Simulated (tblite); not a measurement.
C₄H₁₂GeS: geometry relaxation

The run: geometry relaxation of C₄H₁₂GeS. Method and program: GFN2-xTB geometry optimisation, gas phase (tblite 0.8.0).

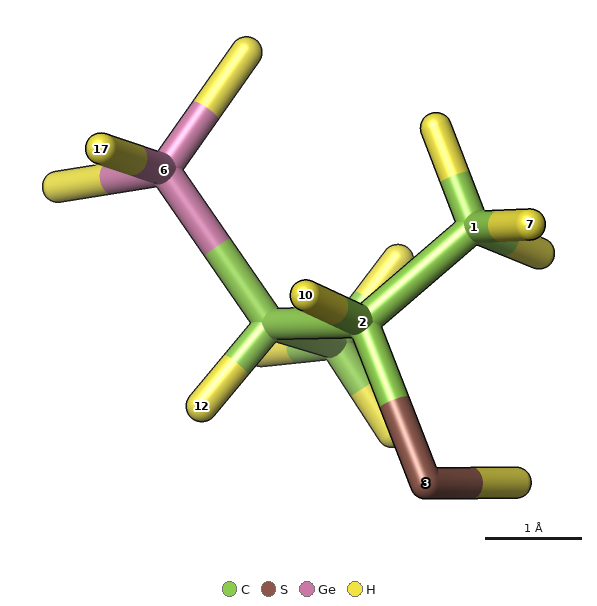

**Figure 1.** The starting structure (stick view, seen at a tilt; atoms are numbered from 1 in the order of the input). Sticks mark near contacts. Bond lengths as drawn: C–C 1.52 to 1.55 Å, C–Ge 1.96 Å, C–H 1.10 to 1.13 Å, C–S 1.84 Å, Ge–H 1.54 to 1.56 Å and H–S 1.41 Å.

The input
```
{"job": {"xc": "GFN2-xTB", "basis": "xTB", "kind": "relax"}, "charge": 0, "multiplicity": 1}
C      1.620500     0.626500    -0.525500
C      0.965800    -0.194200     0.587700
S      1.838400    -1.809000     0.773500
C     -0.560900    -0.388500     0.443400
C     -1.000200    -0.957800    -0.898600
Ge    -1.528100     1.271800     0.808600
H      2.685600     0.803200    -0.298100
H      1.126500     1.624400    -0.608000
H      1.552000     0.101700    -1.499300
H      1.145700     0.340400     1.556800
H      1.772000    -2.134400    -0.598900
H     -0.892500    -1.114900     1.238300
H     -0.497200    -1.917100    -1.109800
H     -0.780400    -0.237000    -1.726000
H     -2.096300    -1.139300    -0.891900
H     -1.271800     2.292200    -0.316500
H     -1.044500     1.868500     2.164500
H     -3.043400     0.969700     0.888400
```

The first line tells a small driver script what to run in tblite; the rest is the geometry in Å.

Launch command:
```bash
OMP_NUM_THREADS=1 python <driver script> task.json out
```

Output
```
step      E/eV     max force
  0    -539.68311    1.357
  1    -539.80444    0.809
  2    -539.86332    0.447
  3    -539.87585    0.315
  4    -539.89267    0.167
  5    -539.89565    0.140
  6    -539.90047    0.181
  7    -539.90261    0.146
  8    -539.90461    0.091
  9    -539.90560    0.071
 10    -539.90679    0.108
 11    -539.90788    0.111
 12    -539.90864    0.061
 13    -539.90902    0.048
 14    -539.90929    0.049
 15    -539.90960    0.059
 16    -539.90991    0.051
 17    -539.91012    0.032
 18    -539.91012    0.032
 19    -539.91020    0.023
 20    -539.91036    0.021
 21    -539.91042    0.025
 22    -539.91057    0.026
 23    -539.91067    0.024
 24    -539.91077    0.027
 25    -539.91087    0.026
 26    -539.91099    0.024
 27    -539.91108    0.021
 28    -539.91115    0.020
 29    -539.91124    0.030
 30    -539.91133    0.038
 31    -539.91144    0.034
 32    -539.91153    0.020
 33    -539.91162    0.021
 34    -539.91171    0.029
 35    -539.91181    0.041
 36    -539.91194    0.041
 37    -539.91206    0.028
 38    -539.91215    0.021
 39    -539.91222    0.024
 40    -539.91229    0.025
 41    -539.91238    0.029
 42    -539.91249    0.033
 43    -539.91262    0.025
 44    -539.91278    0.029
 45    -539.91296    0.034
 46    -539.91320    0.056
 47    -539.91348    0.064
 48    -539.91371    0.045
 49    -539.91387    0.032
 50    -539.91397    0.030
 51    -539.91408    0.025
 52    -539.91423    0.033
 53    -539.91440    0.033
 54    -539.91455    0.025
 55    -539.91467    0.027
 56    -539.91477    0.025
 57    -539.91489    0.026
 58    -539.91500    0.024
 59    -539.91510    0.022
 60    -539.91518    0.027
 61    -539.91529    0.028
 62    -539.91542    0.035
 63    -539.91556    0.027
 64    -539.91569    0.021
 65    -539.91582    0.027
 66    -539.91597    0.033
 67    -539.91610    0.035
 68    -539.91619    0.022
 69    -539.91626    0.022
 70    -539.91632    0.023
 71    -539.91643    0.020
 72    -539.91649    0.018
 73    -539.91656    0.023
 74    -539.91663    0.024
 75    -539.91675    0.028
 76    -539.91690    0.033
 77    -539.91704    0.028
 78    -539.91714    0.026
 79    -539.91721    0.024
 80    -539.91727    0.017
 81    -539.91732    0.018
 82    -539.91736    0.013
 83    -539.91739    0.015
 84    -539.91741    0.013
 85    -539.91744    0.011
 86    -539.91746    0.010
 87    -539.91747    0.007
 88    -539.91748    0.009
 89    -539.91749    0.014
 90    -539.91751    0.016
 91    -539.91753    0.012
 92    -539.91755    0.011
 93    -539.91756    0.011
 94    -539.91759    0.014
 95    -539.91761    0.015
 96    -539.91762    0.007
 97    -539.91763    0.007
 98    -539.91763    0.007
 99    -539.91764    0.009
100    -539.91764    0.010
101    -539.91765    0.008
102    -539.91766    0.004
```

Trajectory as extended XYZ (Å, eV, eV/Å), 12 frames, from step=0 to step=102
```
18
Properties=species:S:1:pos:R:3:forces:R:3 step=0 energy=-539.68311
C     1.6205    0.6265   -0.5255   -0.0920   0.2360  -0.1890
C     0.9658   -0.1942    0.5877   -0.2250   0.4710   0.2830
S     1.8384   -1.8090    0.7735   -0.1630  -0.0720  -1.3360
C    -0.5609   -0.3885    0.4434    0.3280  -0.7730   0.3690
C    -1.0002   -0.9578   -0.8986   -0.1260   0.0390  -0.6280
Ge   -1.5281    1.2718    0.8086   -0.3610   0.7580   0.3400
H     2.6856    0.8032   -0.2981   -0.4780  -0.1620  -0.0910
H     1.1265    1.6244   -0.6080    0.2720  -0.7330   0.0350
H     1.5520    0.1017   -1.4993    0.0300   0.3420   0.5520
H     1.1457    0.3404    1.5568   -0.0450  -0.5250  -0.5380
H     1.7720   -2.1344   -0.5989    0.0820   0.2500   1.3310
H    -0.8925   -1.1149    1.2383    0.4150   0.4590  -0.5270
H    -0.4972   -1.9171   -1.1098   -0.2170   0.4000   0.0200
H    -0.7804   -0.2370   -1.7260   -0.1710  -0.6110   0.6150
H    -2.0963   -1.1393   -0.8919    0.6590   0.1090  -0.0060
H    -1.2718    2.2922   -0.3165   -0.2180  -0.2510   0.4470
H    -1.0445    1.8685    2.1645   -0.3000  -0.1730  -0.6470
H    -3.0434    0.9697    0.8884    0.6120   0.2390  -0.0290
18
Properties=species:S:1:pos:R:3:forces:R:3 step=9 energy=-539.90560
C     1.6057    0.6291   -0.5256   -0.0020  -0.0240   0.0380
C     0.9569   -0.1900    0.5742    0.0080  -0.0410   0.0170
S     1.8343   -1.8027    0.7433    0.0330  -0.0200   0.0110
C    -0.5451   -0.3989    0.4337   -0.0110   0.0330   0.0340
C    -0.9910   -0.9623   -0.9094    0.0310  -0.0100   0.0300
Ge   -1.5248    1.2842    0.8151   -0.0330   0.0610   0.0150
H     2.6568    0.7822   -0.2890   -0.0030   0.0330  -0.0500
H     1.1174    1.6016   -0.6069    0.0150  -0.0330   0.0140
H     1.5394    0.1177   -1.4852   -0.0060   0.0350   0.0300
H     1.1508    0.2793    1.5456   -0.0020   0.0110  -0.0250
H     1.7695   -2.1242   -0.5444    0.0000  -0.0450  -0.0360
H    -0.8365   -1.1065    1.2188   -0.0070  -0.0380  -0.0220
H    -0.4981   -1.9101   -1.1202    0.0010  -0.0210  -0.0390
H    -0.7780   -0.2613   -1.7156   -0.0100  -0.0380   0.0020
H    -2.0671   -1.1367   -0.8869    0.0370  -0.0080  -0.0270
H    -1.3193    2.2993   -0.2623   -0.0290   0.0520  -0.0060
H    -1.0870    1.8853    2.1115   -0.0010   0.0370   0.0070
H    -2.9927    1.0202    0.8916   -0.0240   0.0140   0.0090
18
Properties=species:S:1:pos:R:3:forces:R:3 step=18 energy=-539.91012
C     1.6057    0.6271   -0.5212   -0.0150  -0.0010   0.0090
C     0.9612   -0.1976    0.5770    0.0170  -0.0090  -0.0120
S     1.8431   -1.8103    0.7383   -0.0060  -0.0100   0.0060
C    -0.5435   -0.3989    0.4343    0.0210  -0.0010  -0.0100
C    -0.9827   -0.9675   -0.9101    0.0080   0.0040   0.0010
Ge   -1.5276    1.2937    0.8152   -0.0030   0.0070   0.0090
H     2.6593    0.7900   -0.3009   -0.0310  -0.0080  -0.0010
H     1.1099    1.5961   -0.5907    0.0080   0.0010  -0.0070
H     1.5315    0.1219   -1.4827   -0.0040   0.0250   0.0110
H     1.1575    0.2717    1.5475   -0.0020  -0.0120  -0.0030
H     1.7686   -2.1452   -0.5475   -0.0090  -0.0050  -0.0030
H    -0.8400   -1.1121    1.2126   -0.0090   0.0150   0.0140
H    -0.4901   -1.9154   -1.1250    0.0140   0.0050   0.0190
H    -0.7712   -0.2705   -1.7189    0.0010   0.0030  -0.0120
H    -2.0574   -1.1456   -0.8928    0.0040  -0.0030  -0.0100
H    -1.3420    2.3241   -0.2543    0.0000   0.0030  -0.0160
H    -1.0934    1.9096    2.1082    0.0090  -0.0040  -0.0050
H    -2.9977    1.0351    0.8991   -0.0030  -0.0110   0.0100
18
Properties=species:S:1:pos:R:3:forces:R:3 step=27 energy=-539.91108
C     1.6020    0.6294   -0.5201   -0.0060   0.0010   0.0150
C     0.9599   -0.1991    0.5762    0.0110  -0.0120   0.0040
S     1.8371   -1.8153    0.7354   -0.0040  -0.0010  -0.0070
C    -0.5449   -0.3939    0.4341    0.0150  -0.0090  -0.0010
C    -0.9777   -0.9670   -0.9100    0.0010  -0.0030   0.0000
Ge   -1.5270    1.2981    0.8128    0.0040  -0.0050  -0.0030
H     2.6554    0.7890   -0.2990   -0.0070   0.0000  -0.0150
H     1.1080    1.5996   -0.5852    0.0060   0.0030   0.0100
H     1.5243    0.1318   -1.4853    0.0060   0.0050   0.0190
H     1.1599    0.2631    1.5493   -0.0040   0.0100  -0.0090
H     1.7604   -2.1530   -0.5496   -0.0090   0.0000  -0.0040
H    -0.8464   -1.1010    1.2165   -0.0010  -0.0040  -0.0070
H    -0.4774   -1.9128   -1.1157   -0.0040  -0.0050  -0.0020
H    -0.7657   -0.2731   -1.7217    0.0060   0.0020   0.0020
H    -2.0515   -1.1495   -0.8988   -0.0010  -0.0110  -0.0010
H    -1.3471    2.3233   -0.2625   -0.0120   0.0090  -0.0050
H    -1.0845    1.9097    2.1040    0.0070   0.0140  -0.0010
H    -2.9938    1.0271    0.9082   -0.0100   0.0060   0.0050
18
Properties=species:S:1:pos:R:3:forces:R:3 step=37 energy=-539.91206
C     1.6008    0.6345   -0.5119   -0.0070   0.0000   0.0140
C     0.9616   -0.2029    0.5793   -0.0080  -0.0090   0.0050
S     1.8326   -1.8241    0.7259   -0.0020   0.0260  -0.0090
C    -0.5434   -0.3948    0.4330    0.0010   0.0000  -0.0040
C    -0.9683   -0.9732   -0.9118   -0.0100   0.0030   0.0040
Ge   -1.5259    1.3020    0.8070    0.0130  -0.0210  -0.0140
H     2.6565    0.7895   -0.2998   -0.0010  -0.0130   0.0000
H     1.1098    1.6072   -0.5598    0.0020   0.0040  -0.0030
H     1.5123    0.1477   -1.4812    0.0110   0.0100   0.0100
H     1.1607    0.2550    1.5545    0.0040  -0.0080  -0.0030
H     1.7339   -2.1592   -0.5586    0.0010   0.0020   0.0040
H    -0.8510   -1.0991    1.2161    0.0090   0.0080  -0.0130
H    -0.4643   -1.9188   -1.1117   -0.0050   0.0120  -0.0020
H    -0.7545   -0.2803   -1.7239    0.0030  -0.0090   0.0030
H    -2.0410   -1.1613   -0.9067   -0.0100   0.0020   0.0060
H    -1.3734    2.3257   -0.2750    0.0030  -0.0120  -0.0130
H    -1.0650    1.9292    2.0842    0.0070   0.0060   0.0060
H    -2.9903    1.0292    0.9287   -0.0110  -0.0020   0.0090
18
Properties=species:S:1:pos:R:3:forces:R:3 step=46 energy=-539.91320
C     1.6017    0.6475   -0.4954    0.0020  -0.0190   0.0090
C     0.9604   -0.2042    0.5827   -0.0120  -0.0190   0.0090
S     1.8404   -1.8220    0.7093   -0.0230   0.0120  -0.0070
C    -0.5439   -0.3976    0.4300    0.0000  -0.0090   0.0020
C    -0.9666   -0.9795   -0.9148    0.0040   0.0030   0.0130
Ge   -1.5261    1.3023    0.7979    0.0300  -0.0400  -0.0260
H     2.6608    0.7790   -0.2858    0.0050   0.0340   0.0060
H     1.1216    1.6269   -0.5248    0.0220  -0.0120   0.0020
H     1.5059    0.1767   -1.4715   -0.0100   0.0130  -0.0110
H     1.1574    0.2376    1.5657   -0.0070   0.0130  -0.0110
H     1.7010   -2.1602   -0.5703    0.0140  -0.0050  -0.0020
H    -0.8516   -1.1028    1.2120   -0.0030   0.0130  -0.0040
H    -0.4623   -1.9260   -1.1107   -0.0160   0.0050   0.0050
H    -0.7477   -0.2919   -1.7305   -0.0190  -0.0010   0.0180
H    -2.0399   -1.1675   -0.9089    0.0140   0.0140  -0.0110
H    -1.4027    2.2987   -0.3128   -0.0010  -0.0090  -0.0070
H    -1.0308    1.9568    2.0477    0.0100   0.0130   0.0110
H    -2.9862    1.0324    0.9685   -0.0090  -0.0070   0.0020
18
Properties=species:S:1:pos:R:3:forces:R:3 step=55 energy=-539.91467
C     1.6059    0.6630   -0.4724   -0.0060  -0.0030  -0.0010
C     0.9587   -0.2102    0.5857   -0.0030  -0.0060   0.0020
S     1.8371   -1.8287    0.6913   -0.0020   0.0060  -0.0020
C    -0.5447   -0.4060    0.4279    0.0010   0.0050   0.0090
C    -0.9694   -0.9877   -0.9158    0.0110   0.0150   0.0090
Ge   -1.5196    1.2963    0.7833    0.0020   0.0030  -0.0100
H     2.6671    0.7808   -0.2632   -0.0040  -0.0040   0.0000
H     1.1411    1.6500   -0.4723   -0.0160  -0.0050   0.0100
H     1.4985    0.2248   -1.4623    0.0040  -0.0060  -0.0050
H     1.1486    0.2209    1.5748    0.0050  -0.0130   0.0010
H     1.6755   -2.1606   -0.5873    0.0210   0.0000  -0.0020
H    -0.8545   -1.1074    1.2119    0.0030  -0.0050  -0.0040
H    -0.4715   -1.9377   -1.1105   -0.0270   0.0040   0.0000
H    -0.7446   -0.3002   -1.7295   -0.0040  -0.0030  -0.0050
H    -2.0449   -1.1645   -0.9133    0.0230  -0.0010   0.0000
H    -1.4417    2.2474   -0.3691   -0.0020   0.0100  -0.0100
H    -0.9795    1.9965    1.9895    0.0070   0.0120   0.0050
H    -2.9709    1.0295    1.0197   -0.0140  -0.0070   0.0020
18
Properties=species:S:1:pos:R:3:forces:R:3 step=64 energy=-539.91569
C     1.6034    0.6644   -0.4619   -0.0010   0.0100   0.0020
C     0.9594   -0.2188    0.5889    0.0030  -0.0080  -0.0060
S     1.8358   -1.8389    0.6856    0.0020   0.0000  -0.0050
C    -0.5441   -0.4085    0.4291    0.0040   0.0020   0.0120
C    -0.9730   -0.9859   -0.9154    0.0050   0.0100   0.0180
Ge   -1.5177    1.2986    0.7755    0.0120  -0.0070  -0.0080
H     2.6639    0.7853   -0.2522    0.0050  -0.0040  -0.0030
H     1.1319    1.6479   -0.4461   -0.0040   0.0150  -0.0080
H     1.4964    0.2400   -1.4580    0.0000  -0.0160   0.0130
H     1.1525    0.2043    1.5813   -0.0130  -0.0130  -0.0100
H     1.7017   -2.1568   -0.5997    0.0070   0.0100  -0.0060
H    -0.8546   -1.1112    1.2113   -0.0190   0.0050   0.0030
H    -0.4891   -1.9430   -1.1105   -0.0080   0.0160   0.0020
H    -0.7420   -0.2997   -1.7289    0.0000  -0.0190   0.0010
H    -2.0504   -1.1495   -0.9101    0.0140  -0.0020  -0.0130
H    -1.4610    2.2295   -0.3975   -0.0070  -0.0110   0.0150
H    -0.9570    2.0244    1.9591   -0.0120  -0.0010  -0.0090
H    -2.9648    1.0242    1.0380    0.0120   0.0130   0.0040
18
Properties=species:S:1:pos:R:3:forces:R:3 step=74 energy=-539.91663
C     1.5999    0.6718   -0.4398    0.0070   0.0000  -0.0020
C     0.9579   -0.2310    0.5957   -0.0100   0.0070  -0.0070
S     1.8372   -1.8502    0.6611   -0.0010  -0.0180   0.0050
C    -0.5459   -0.4132    0.4313   -0.0070   0.0030  -0.0030
C    -0.9728   -0.9892   -0.9147   -0.0010  -0.0030   0.0120
Ge   -1.5111    1.3015    0.7626   -0.0040  -0.0110   0.0040
H     2.6620    0.7868   -0.2355    0.0080  -0.0040   0.0140
H     1.1315    1.6569   -0.4067   -0.0070  -0.0010  -0.0030
H     1.4878    0.2621   -1.4413   -0.0040  -0.0030  -0.0020
H     1.1488    0.1703    1.5973    0.0000   0.0080  -0.0110
H     1.7179   -2.1413   -0.6319    0.0010   0.0180  -0.0100
H    -0.8681   -1.1107    1.2136    0.0040   0.0010  -0.0080
H    -0.5013   -1.9537   -1.1022    0.0030   0.0100   0.0010
H    -0.7275   -0.3102   -1.7304    0.0020  -0.0190   0.0150
H    -2.0521   -1.1395   -0.9178    0.0060   0.0040  -0.0060
H    -1.5050    2.1918   -0.4402    0.0070   0.0070  -0.0090
H    -0.9222    2.0719    1.9022    0.0080   0.0000   0.0040
H    -2.9458    1.0322    1.0849   -0.0110   0.0010   0.0050
18
Properties=species:S:1:pos:R:3:forces:R:3 step=83 energy=-539.91739
C     1.5980    0.6674   -0.4359   -0.0020  -0.0010   0.0010
C     0.9526   -0.2356    0.5973   -0.0030   0.0040   0.0020
S     1.8248   -1.8597    0.6489    0.0020  -0.0050   0.0010
C    -0.5518   -0.4143    0.4354   -0.0010   0.0090  -0.0060
C    -0.9742   -0.9916   -0.9109    0.0010  -0.0030   0.0040
Ge   -1.5127    1.3037    0.7625   -0.0030   0.0020   0.0020
H     2.6585    0.7853   -0.2234   -0.0030   0.0010   0.0010
H     1.1252    1.6506   -0.4086    0.0020  -0.0010   0.0010
H     1.4930    0.2546   -1.4372    0.0040   0.0050  -0.0010
H     1.1467    0.1631    1.5988    0.0010   0.0010   0.0050
H     1.7504   -2.1056   -0.6569    0.0020   0.0000  -0.0020
H    -0.8744   -1.1106    1.2187    0.0020   0.0050  -0.0140
H    -0.5072   -1.9595   -1.0900   -0.0040  -0.0030   0.0020
H    -0.7142   -0.3183   -1.7264   -0.0070  -0.0080   0.0060
H    -2.0545   -1.1325   -0.9247    0.0040  -0.0010   0.0000
H    -1.5097    2.1830   -0.4499   -0.0020   0.0010   0.0060
H    -0.9130    2.0843    1.8908    0.0040  -0.0080  -0.0060
H    -2.9463    1.0422    1.0999    0.0030   0.0030  -0.0040
18
Properties=species:S:1:pos:R:3:forces:R:3 step=92 energy=-539.91755
C     1.5989    0.6705   -0.4300   -0.0050  -0.0020  -0.0010
C     0.9514   -0.2368    0.5980   -0.0040  -0.0010   0.0000
S     1.8213   -1.8625    0.6423    0.0040  -0.0020  -0.0010
C    -0.5529   -0.4137    0.4332   -0.0040  -0.0010   0.0010
C    -0.9750   -0.9957   -0.9108   -0.0020  -0.0040   0.0030
Ge   -1.5125    1.3045    0.7587    0.0000   0.0050   0.0000
H     2.6594    0.7858   -0.2159   -0.0070   0.0040  -0.0020
H     1.1264    1.6538   -0.3986    0.0060   0.0030   0.0050
H     1.4936    0.2634   -1.4335    0.0050   0.0000  -0.0030
H     1.1448    0.1569    1.6018   -0.0020   0.0000   0.0010
H     1.7550   -2.0972   -0.6661    0.0020   0.0000   0.0010
H    -0.8775   -1.1089    1.2162    0.0020   0.0000   0.0040
H    -0.5116   -1.9665   -1.0834    0.0030   0.0010  -0.0060
H    -0.7127   -0.3268   -1.7289   -0.0030  -0.0110  -0.0010
H    -2.0556   -1.1340   -0.9244   -0.0010   0.0040  -0.0030
H    -1.5201    2.1783   -0.4569    0.0020   0.0050  -0.0020
H    -0.8983    2.0875    1.8768   -0.0010   0.0000   0.0020
H    -2.9435    1.0479    1.1098    0.0030  -0.0010   0.0000
18
Properties=species:S:1:pos:R:3:forces:R:3 step=102 energy=-539.91766
C     1.5980    0.6718   -0.4292    0.0000  -0.0010   0.0010
C     0.9496   -0.2372    0.5967   -0.0010  -0.0010   0.0000
S     1.8212   -1.8622    0.6402    0.0010  -0.0010  -0.0010
C    -0.5546   -0.4140    0.4314   -0.0020   0.0000   0.0000
C    -0.9772   -1.0006   -0.9105   -0.0010   0.0010   0.0000
Ge   -1.5107    1.3065    0.7571   -0.0010   0.0030   0.0000
H     2.6579    0.7872   -0.2126    0.0000   0.0030  -0.0020
H     1.1262    1.6554   -0.3964    0.0010  -0.0010   0.0000
H     1.4960    0.2665   -1.4339   -0.0030   0.0020   0.0010
H     1.1416    0.1558    1.6011    0.0000  -0.0020  -0.0010
H     1.7634   -2.0932   -0.6693   -0.0010   0.0020   0.0020
H    -0.8797   -1.1060    1.2172    0.0020  -0.0020   0.0000
H    -0.5147   -1.9724   -1.0801   -0.0010   0.0020   0.0010
H    -0.7141   -0.3360   -1.7318    0.0020  -0.0020   0.0000
H    -2.0581   -1.1368   -0.9244    0.0010  -0.0010   0.0010
H    -1.5167    2.1863   -0.4546    0.0020  -0.0020   0.0000
H    -0.8951    2.0839    1.8785    0.0000  -0.0010   0.0000
H    -2.9417    1.0513    1.1089    0.0000   0.0010  -0.0020
```

Key numbers

- outcome: converged
- total energy: −539.9177 eV
- hardware: 1 CPU thread, shared host
- wall time: 0.67 s
- peak memory: 0.2 GiB

Hardware: one thread of Intel Xeon Platinum 8581C. The machine was shared with other jobs.
